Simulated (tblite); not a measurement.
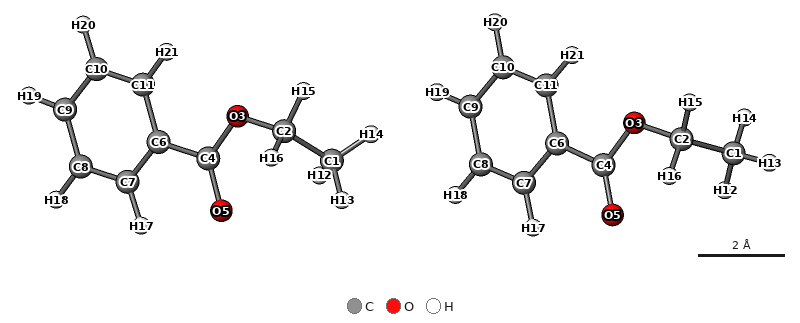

Two geometries of C₉H₁₀O₂, drawn at one scale. One is the start of a relaxation, the other its converged end. The picture is a ball-and-stick view, seen at a tilt.

All numbers below come from GFN2-xTB geometry optimisation, gas phase (tblite). 

> Which of the two is the end point?

The right one is the relaxed one. Over 94 geometry steps the energy falls by 0.649 eV. The atom that moves furthest after the best rigid fit is H13 (1.09 Å). By element the largest moves are H 1.09 Å, O 0.34 Å, C 0.23 Å. Near-neighbour distances that change, for instance: C4–O5 1.268 → 1.208 Å, O3–C4 1.388 → 1.341 Å, C2–O3 1.379 → 1.426 Å, C2–H15 1.132 → 1.092 Å. Among the angles between lasting bonds that change: O3–C4–C6 118.7° → 112.3°, O5–C4–C6 118.7° → 124.1°, C1–C2–H15 105.7° → 111.1°. Among other motions, torsion angles change about C1–C2 by about 55°, C2–O3 by about 25°.

Timing: the GFN2-xTB geometry optimisation behind this (21 atoms in its input) took 0.56 s of wall time on 2 threads of Intel Xeon 6975P-C, with a peak memory of 0.18 GiB. The host was shared with other jobs.
